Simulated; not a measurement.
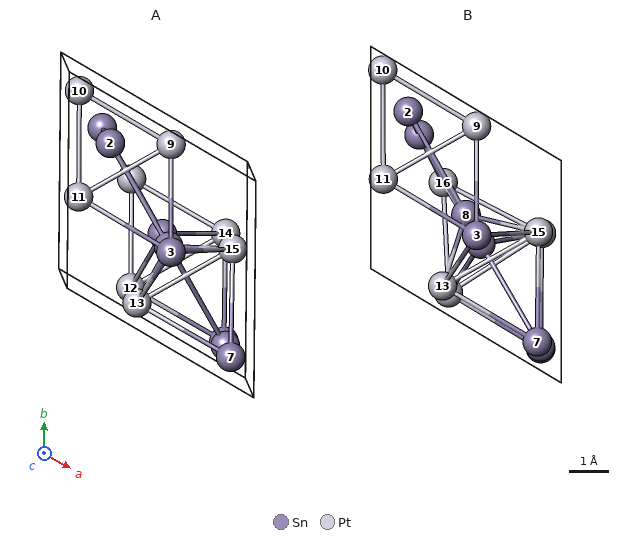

Two geometries of a crystal of SnPt (a generated structure, set up in P1) (coarse preliminary run), drawn at one scale. One is the start of a relaxation, the other its converged end. A ball-and-stick model of the cell of the calculation (origin shifted), seen along the c axis.

These are results of an electronic-structure code, DFT PBE, scalar-relativistic, plane waves, PAW, not measurements. (plane-wave cutoff 420 eV; k-point mesh 4 × 4 × 2; occupations gaussian; smearing width 0.1 eV; no spin polarisation; cell and atoms relaxed; force threshold 0.04 eV/Å; at most 25 steps)

Which geometry has the lower energy?

Structure A is the relaxed one. Case: elements placed on the hcp lattice at random, relaxed further on a centred mesh. The largest move relative to the cell is that of a Sn atom, 0.63 Å roughly along [1 −1 0]. Largest moves by element: Sn 0.63 Å, Pt 0.19 Å. Cell: a 5.727 → 5.572 Å (−2.7 %), b 5.729 → 5.572 Å (−2.7 %), c 12.071 → 12.754 Å (+5.7 %), α 86.7° → 91.2°, β 92.7° → 88.8°, γ 121.0° → 119.8°. Volume +1.4 %. Among the contacts that change: Sn–Sn 4.284 → 3.411 Å, Sn–Sn 3.226 → 3.989 Å, Sn–Sn 4.045 → 3.522 Å, Sn–Sn 3.335 → 3.750 Å. Bond angles that change, for instance: Sn–Sn–Pt 122.0° → 145.3°, Sn–Sn–Pt 123.1° → 145.1°, Sn–Sn–Sn 105.7° → 84.3°. The space group stays P1 (No. 1). Over 8 accepted moves (9 points after the start) the energy falls by 18.0 meV per atom. Largest force component: 0.19 eV/Å at the start, 0.013 eV/Å at the end. The pressure goes from −0.20 to −0.05 GPa. The SCF was repeated once at an unchanged geometry on a basis and grid sized afresh for the cell, which shifted the energy by 0.3 meV per atom at most.

The PBE cell relaxation behind this (16 atoms in its input) took 2.2 min of wall time on 4 threads of Intel Xeon 6975P-C (Granite Rapids), with a peak memory of 1.8 GiB. Command: `dft run input.yaml --threads 4 --pin off --max-ram 9216MiB --backend cpu --events-out ev --progress --plain --runs-dir out`. The host was shared, so the time is rough. The program was a development build.
